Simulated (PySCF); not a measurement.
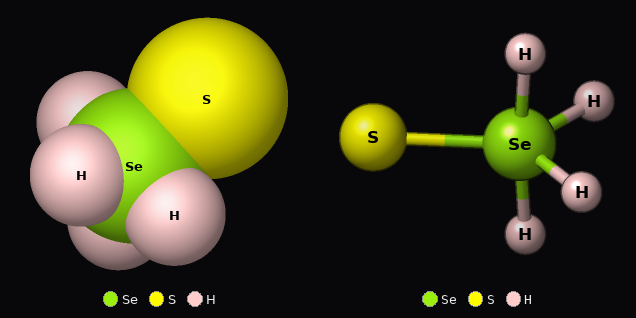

The same structure drawn twice, from different directions.

The geometry was computed by an optimisation with PBE0/def2-TZVP.

**Count the atoms of each element.**

H4SSe, 6 atoms: 4 hydrogen, 1 sulfur and 1 selenium.

**How many sets of symmetry-equivalent atoms are there?**

4: 1 Se, 1 S, 2 H, 2 H.

Cost: the calculation behind this (6 atoms in its input) took 67 s on 4 threads (processor not recorded).
